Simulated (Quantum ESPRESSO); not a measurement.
# Fe3Si: energy over the lowest, ferro +++ against volume, fitted and tested on a withheld row

System: Fe3Si, 3 Fe and 1 Si in the cell, space group Fm-3m. From the study “Fe3Si: magnetism against volume”.

Method: PBE; plane waves with GBRV 1.5 PBE potentials (Quantum ESPRESSO 7.5). Settings shared by all rows: cutoff 544.23 eV, 10×10×10 k-mesh, fermi-dirac occupations, smearing width 0.05 eV. Only a parallel start was run beside the spinless one, so opposed or spiral orders, which may lie lower, are not probed.

Computed values, one withheld:

```
volume (factor)  energy over the lowest, ferro +++ (meV an atom)
           0.88                                             83.5
           0.91                                             37.6
           0.94                                             10.4
           0.97                                              0.0
              1                                              4.4
           1.03                                             20.9
           1.06                                             46.4
           1.09                                                ?
           1.12                                            114.6
```

Q: Fit the rows given and predict the energy over the lowest, ferro +++ at volume = 1.09 factor.

**Law.** Energy against volume follows the Birch–Murnaghan form, which is a polynomial in the Eulerian strain: third order, a cubic in t = (V/1)^(−2/3) − 1. In symbols, E = c0 + c1 t + c2 t² + c3 t³, with energy over the lowest, ferro +++ in meV an atom.

**Fit.** Least squares on 8 rows gives c0 = 5.1727, c1 = -520.67, c2 = 14582.7 and c3 = 13866.

| volume (factor) | t | computed | fit | computed − fit |
| --- | --- | --- | --- | --- |
| 0.88 | 0.088959 | 83.5 | 84.02 | -0.52 |
| 0.91 | 0.064892 | 37.6 | 36.58 | 1.02 |
| 0.94 | 0.042113 | 10.4 | 10.14 | 0.26 |
| 0.97 | 0.020514 | 0.0 | 0.75 | -0.75 |
| 1 | 0 | 4.4 | 5.17 | -0.77 |
| 1.03 | -0.019513 | 20.9 | 20.78 | 0.12 |
| 1.06 | -0.038101 | 46.4 | 45.41 | 0.99 |
| 1.12 | -0.072769 | 114.6 | 114.94 | -0.34 |

The slope vanishes at t = 0.01742, so the minimum lies at V = 1 × (1 + t)^(−3/2) = 0.9744. That is the minimum of this magnetic state alone.

**Prediction.** At volume = 1.09 factor, t = -0.055833, so the law predicts 77.29 meV an atom. The computed value is 77.5 meV an atom, 0.21 above the prediction. The row lies between fitted rows, so this is an interpolation. The miss is smaller than the rms residual of the fit, 0.67.

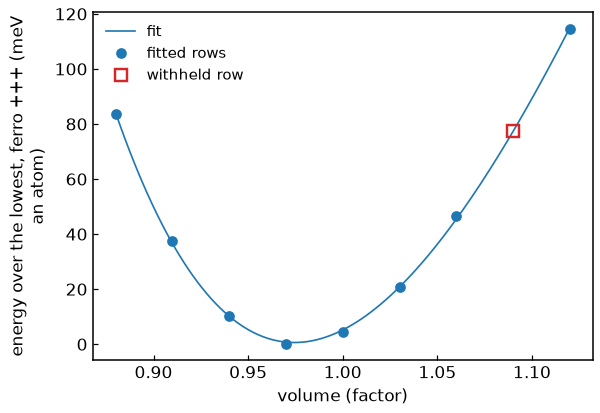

The rows, the fitted law and the withheld row.

Measured cost of this study's runs, whether or not they are used above (Quantum ESPRESSO's pw.x, SCF, Fe3Si, 4 atoms, k-mesh 10×10×10, cutoff 544.2 eV), all on 4 MPI ranks of Arm Neoverse V1, shared host:

| level | runs | wall time |
| --- | --- | --- |
| PBE, spin-polarised | 9 | 29 to 45 s each |
| PBE | 9 | 16 to 23 s each |

[Logs and program files are shortened in this print: banners, set-up blocks, solver, clock and traceback lines can be left out without a mark of their own.]

[Logs are printed without paths, hosts, clocks, repeated set-up lines and the standing remarks that a program may print on its own settings, such as how far it seeks lower states.]

[Hosts, paths, dates, database ids (printed as entryN), source tags and the programs' standing remarks are cut or masked in the printed files.]

[Where a cell is said to come from a database of computed structures, the database is the Materials Project.]
